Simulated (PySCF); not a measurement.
## Electronic structure of C₅H₉O₂P (SMILES COC(=O)P1C[C@H]1C) in real space

```json
{"atom": "C", "x (Å)": "3.4326", "y (Å)": "-0.6349", "z (Å)": "-0.3857"}
{"atom": "O", "x (Å)": "2.2324", "y (Å)": "0.0077", "z (Å)": "-0.8029"}
{"atom": "C", "x (Å)": "1.1925", "y (Å)": "-0.0599", "z (Å)": "0.0219"}
{"atom": "O", "x (Å)": "1.1781", "y (Å)": "-0.6207", "z (Å)": "1.0858"}
{"atom": "P", "x (Å)": "-0.1987", "y (Å)": "0.8642", "z (Å)": "-0.7728"}
{"atom": "C", "x (Å)": "-1.1354", "y (Å)": "1.2002", "z (Å)": "0.7955"}
{"atom": "C", "x (Å)": "-1.5674", "y (Å)": "-0.0523", "z (Å)": "0.1154"}
{"atom": "C", "x (Å)": "-2.9192", "y (Å)": "-0.1132", "z (Å)": "-0.5449"}
{"atom": "H", "x (Å)": "3.2597", "y (Å)": "-1.7042", "z (Å)": "-0.2491"}
{"atom": "H", "x (Å)": "4.1610", "y (Å)": "-0.4619", "z (Å)": "-1.1733"}
{"atom": "H", "x (Å)": "3.7777", "y (Å)": "-0.2081", "z (Å)": "0.5581"}
{"atom": "H", "x (Å)": "-0.5749", "y (Å)": "1.1126", "z (Å)": "1.7169"}
{"atom": "H", "x (Å)": "-1.8055", "y (Å)": "2.0486", "z (Å)": "0.7527"}
{"atom": "H", "x (Å)": "-1.2502", "y (Å)": "-0.9782", "z (Å)": "0.5865"}
{"atom": "H", "x (Å)": "-3.6845", "y (Å)": "-0.3287", "z (Å)": "0.2006"}
{"atom": "H", "x (Å)": "-2.9485", "y (Å)": "-0.8958", "z (Å)": "-1.3005"}
{"atom": "H", "x (Å)": "-3.1565", "y (Å)": "0.8367", "z (Å)": "-1.0202"}
```

Geometry: GFN2-xTB.

Level of theory: PBE0/pcSseg-1, SCF density, gas phase, non-relativistic (PySCF 2.14.0).

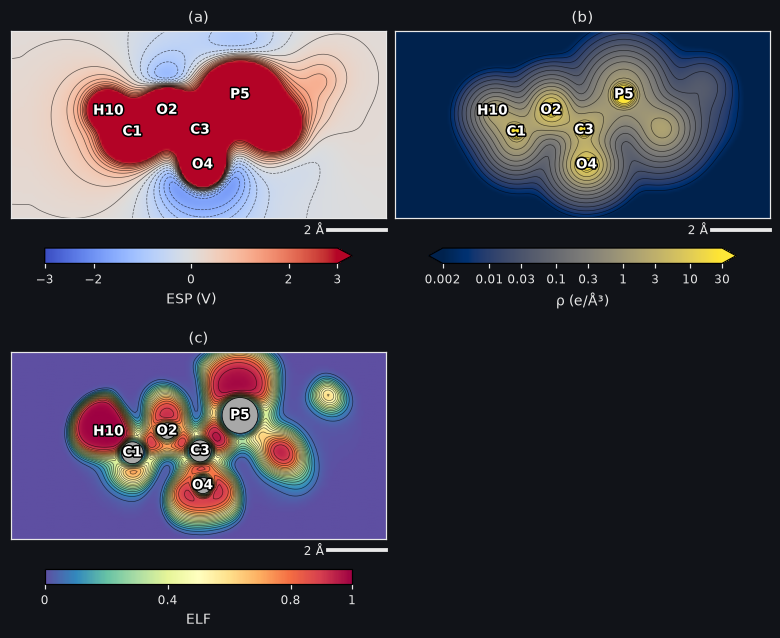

Figure 1. (a) molecular electrostatic potential; (b) electron density; (c) electron localisation function on the plane of atoms O2, C3 and O4. Grey discs cover the atomic cores in the ELF map.

What does the map show?

The section cuts through C, O, P and H sites. C–O (1.20 Å): ρ at the midpoint is about 3.3 e/Å³; the ELF peaks at about 0.85 between the atoms (a multiple bond). C–P (1.85 Å): ρ at the midpoint is about 1.1 e/Å³; the ELF peaks at about 0.95 between the atoms; a shared electron pair. C–H (1.09 Å): ρ is about 2.1 e/Å³ halfway; the ELF climbs to about 1 towards the hydrogen, as it does in any bond to H; an ordinary covalent bond to hydrogen. C–O (1.33 Å): the density is about 2.5 e/Å³ at the midpoint; the ELF peaks at about 0.90 between the atoms (a shared but strongly polarised pair). The ELF also peaks beside O4, O2 and P5, away from the bonds: lone-pair regions. In this plane, outside the dense part of the molecule, the potential is most negative (−1.8 V) near O4.

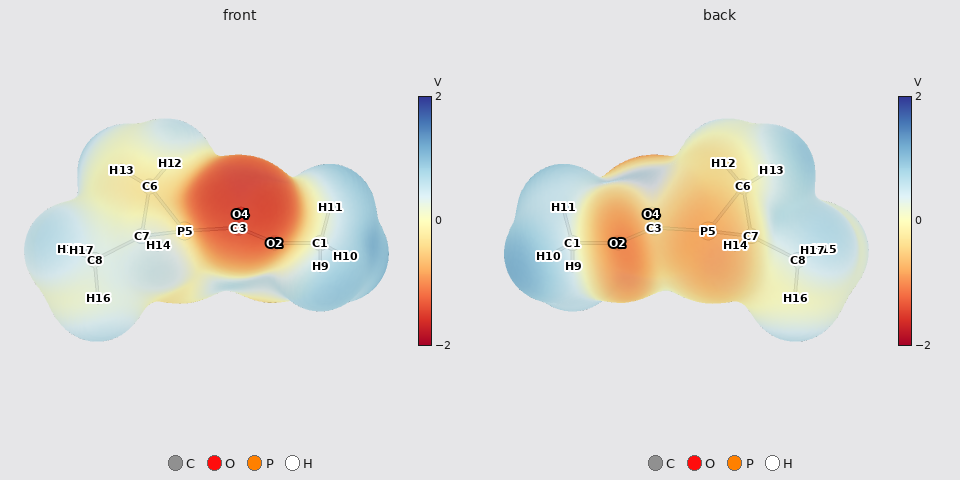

Figure 2. The molecular electrostatic potential painted on the density surface at 0.002 e/bohr³, seen from the front and from behind; red is negative and blue positive.

Which sites attract a positive test charge, and which a negative one?

A positive charge is drawn to the negative regions and a negative charge to the positive ones. The most negative region (about −1.5 V, or −35 kcal/mol for a unit charge) lies over O4, the most positive (about +1.0 V, or +23 kcal/mol for a unit charge) over C1 and H10. O4 is a likely acceptor of a hydrogen bond.

Run time: the PBE0/pcSseg-1 NMR shielding run behind this (17 atoms in its input) took 63 s of wall time on one thread of Arm Neoverse N1, with a peak memory of 0.83 GiB. The host was shared, so the time is rough.
